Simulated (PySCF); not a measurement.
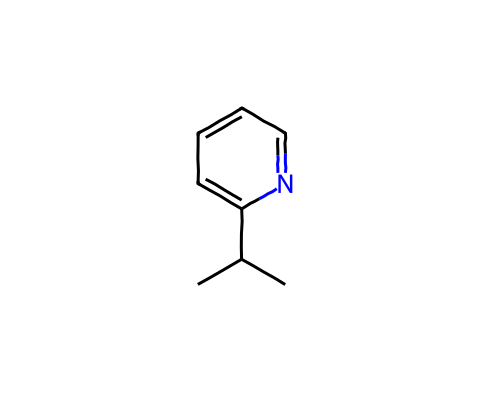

Simulated data, not a measurement (program: PySCF).

Skeletal drawing of a molecule.

Write the SMILES.

CC(C)c1ccccn1

Give the formula, hydrogens included.

C8H11N.

An optimisation with PBE0-D3(BJ)/def2-SVP gave a structure of which point group?

Cs. Other conformers may differ.

Time and hardware: the PBE0-D3(BJ)/def2-SVP geometry optimisation behind this (20 atoms in its input) took 69 s of wall time on one thread (processor not recorded).
